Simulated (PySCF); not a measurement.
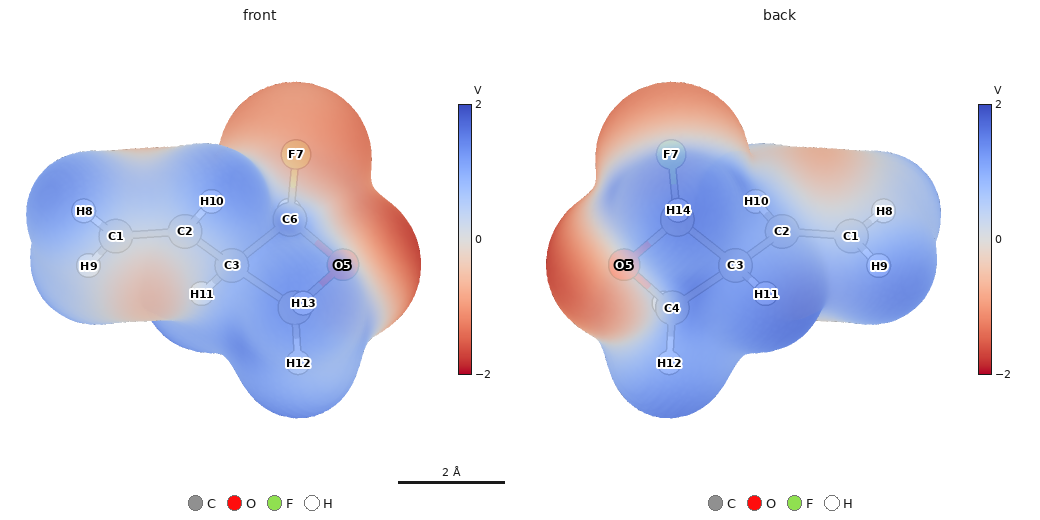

C$_{5}$H$_{7}$FO. The molecular electrostatic potential painted on the density surface at 0.004 e/bohr³, seen from the front and from behind; the colour scale runs from red (negative) to blue (positive).

Geometry: GFN2-xTB.

The calculation used PBE0/def2-SVPD, SCF density, gas phase (PySCF).

```xyz
14

C     1.9772   -0.8163    0.8458
C     1.1471   -0.0270    0.1896
C    -0.3183   -0.2659    0.0936
C    -0.9581   -0.1753   -1.3077
O    -1.8547    0.8524   -0.8602
C    -1.2449    0.9317    0.3905
F    -0.5789    2.1181    0.5501
H     3.0323   -0.6115    0.8927
H     1.6366   -1.6995    1.3615
H     1.5051    0.8596   -0.3148
H    -0.6119   -1.1586    0.6457
H    -1.4995   -1.0579   -1.6505
H    -0.2888    0.1865   -2.0919
H    -1.9438    0.8631    1.2334
```

**Where is the surface potential most negative and most positive?**

The most negative region (about −1.6 V) lies over O5, the most positive (about +1.5 V) over H11. O5 is a likely acceptor of a hydrogen bond.

**How polar is the molecule by this calculation?**

Its dipole moment is 2.65 D.

Cost: the TDDFT PBE0/def2-SVPD run behind this (14 atoms in its input) took 45 s of wall time on one thread of Intel Xeon Platinum 8259CL, with a peak memory of 0.82 GiB. The host was shared with other jobs.
